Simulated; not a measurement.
**Single-point calculation of C2H3B (charge −1)**

System: C2H3B, charge −1, multiplicity 3.
Method: UKS BHLYP/cc-pVDZ.

The geometry comes from this level: PBE0-D4/def2-TZVP.

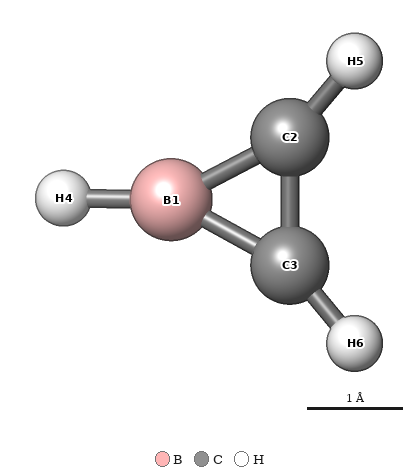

*The structure (ball-and-stick view, seen at a tilt; atoms are numbered from 1 in the order of the input).*

Bond lengths as drawn: B–C 1.47 Å, B–H 1.18 Å, C–C 1.35 Å and C–H 1.08 Å.

Input:
```yaml
crystal:
  periodic: [false, false, false]
  atoms:
    - {symbol: B, position_ang: [-0.871411, 0.038415, -0.235146]}
    - {symbol: C, position_ang: [0.552788, -0.100720, -0.557709]}
    - {symbol: C, position_ang: [0.224421, 0.036744, 0.740000]}
    - {symbol: H, position_ang: [-2.013922, 0.102257, -0.530993]}
    - {symbol: H, position_ang: [1.438253, -0.222388, -1.166476]}
    - {symbol: H, position_ang: [0.711972, 0.081692, 1.704224]}
basis:
  gaussian: {orbitals: cc-pVDZ}
total_charge: -1
magnetization: {spin_polarized: true, initial_magnetization: 2}
hamiltonian: {xc: {name: BHLYP}}
output: {forces: true}
```

Machine: 2 threads of Arm Neoverse V2, 23 GiB of memory available, shared host.

Run as:
```bash
dft run in.yaml --threads 2 --pin off --events-out ev --progress --plain --max-ram 4352MiB
```

Log:
```
Error: a molecule whose nuclei and cores have a total charge of 20 cannot have a net charge of -1 together with 2 unpaired electrons
```

Outcome:

| quantity | value |
| --- | --- |
| outcome | refused by the program |

Diagnosis:

This input holds a deliberate fault: the charge and multiplicity don't fit the number of electrons. The program refused the input: “a molecule whose nuclei and cores have a total charge of 20 cannot have a net charge of -1 together with 2 unpaired electrons”

The run behind this (6 atoms in its input) lasted 0.05 s of wall time on 2 threads of Arm Neoverse V2. The machine was shared, and the program was a development build.
